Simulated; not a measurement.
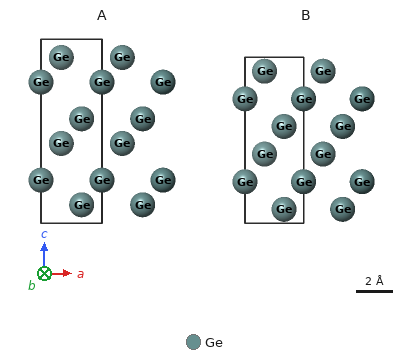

Two geometries of crystalline Ge (built on the Sb_166 type) (coarse preliminary run), drawn at one scale. One is the start of a relaxation, the other its converged end. The picture is a spheres-only view of the conventional cell (3 times the calculation's cell), repeated 2 × 1 × 1 with one cell outlined, seen along the b axis. Lengths and directions refer to the drawn axes.

All numbers below come from DFT PBE, scalar-relativistic, plane waves, PAW. Set-up: plane-wave cutoff 420 eV; k-point mesh 6 × 6 × 6; occupations gaussian; smearing width 0.1 eV; no spin polarisation; cell and atoms relaxed; force threshold 0.04 eV/Å; at most 70 steps.

Which of the two is the end point?

Answer. Structure B is the relaxed one. Case: Sb type (R-3m, No. 166). The largest moves relative to the cell, 0.15 Å, are those of Ge atoms. The drawn cell changes as follows: a = b 4.000 → 3.842 Å (−4.0 %), c 10.446 → 9.409 Å (−9.9 %); the volume changes by −16.9 %. Among the contacts that change: Ge–Ge 3.110 → 2.716 Å, Ge–Ge 2.700 → 2.716 Å. Among the angles between lasting bonds that change: Ge–Ge–Ge 95.6° → 90.0°. The space group (tolerance 0.01 Å) goes from R-3m (No. 166) to Pm-3m (No. 221). The energy falls by 0.306 eV per cell of the calculation in 4 accepted moves (5 points after the start). Largest force component: 0.19 eV/Å at the start, 0.00044 eV/Å at the end. The pressure goes from −6.82 to 0.00 GPa. At 1 point the geometry stayed and the basis and grid were re-selected for the new cell (energy shift of 1.4 meV per cell of the calculation at most each time). The run took about 6 core-seconds on a shared host.
